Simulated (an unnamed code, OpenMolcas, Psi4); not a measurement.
Errors in the dipole moment

6 molecules; the dipole moment in D, computed less measured. Shapes, held fixed at every level: PBE0-D4/def2-TZVP. No vibrational averaging. Dipoles are compared by magnitude; molecules under 1 D, whose direction can flip, are left out. Programs: unnamed code, OpenMolcas 26.06, Psi4 1.11. Measured values: NIST CCCBDB.

Levels: A = PBE-D4/def2-TZVPP; B = r2SCAN-D4/def2-TZVPP (density fitting); C = B3LYP/6-31G* (spherical functions).

```
               molecule  measured      A      B      C
HCl (hydrogen chloride)      1.08  +0.09  +0.14  +0.38
 HF (hydrogen fluoride)      1.82  -0.02  +0.02  +0.03
            H2O (water)      1.85  +0.04  +0.08  +0.22
    H2CO (formaldehyde)      2.33  -0.21  -0.10  -0.19
          NH3 (ammonia)      1.47  +0.10  +0.12  +0.37
       CH3F (SMILES CF)      1.85  -0.18  -0.12  -0.16
```

Question: Sum up the errors.

Answer: 
| level | kind | mean error | mean absolute error | worst case |
| --- | --- | --- | --- | --- |
| PBE-D4/def2-TZVPP | GGA | -0.030 | 0.107 | H2CO |
| r2SCAN-D4/def2-TZVPP (density fitting) | meta-GGA | +0.023 | 0.097 | HCl |
| B3LYP/6-31G* (spherical functions) | global hybrid | +0.108 | 0.225 | HCl |

On this set r2SCAN-D4/def2-TZVPP (density fitting) has the smallest mean absolute error and B3LYP/6-31G* (spherical functions) the largest. No level errs clearly to one side. The levels differ in basis as well as in method. The tabulated value of HCl is in doubt (older tables, estimates, or at odds with other calculations) and kept here. Over the 5 molecules whose values aren't doubted the mean absolute errors are A 0.110; B 0.088; C 0.194. The smallest two are near a tie. The set is small.

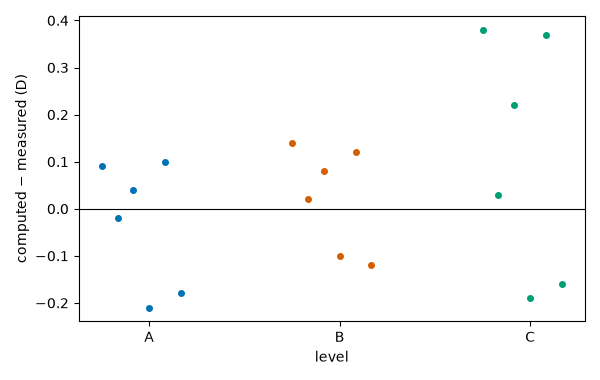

Errors of each level, one point a molecule.

Wall-clock times: PBE-D4/def2-TZVPP single point in the unnamed code (6 runs, 2 to 5 atoms), 0.2 to 1.1 s each on 2 threads; PBE0-D4/def2-TZVP vibrational analysis in the unnamed code (6 runs, 2 to 5 atoms), 0.8 to 7.5 s each on 2 threads. They ran on various AMD EPYC, Arm Neoverse and Intel Xeon processors (where recorded). Some hosts were shared, so the times are rough. The unnamed code was a development build.
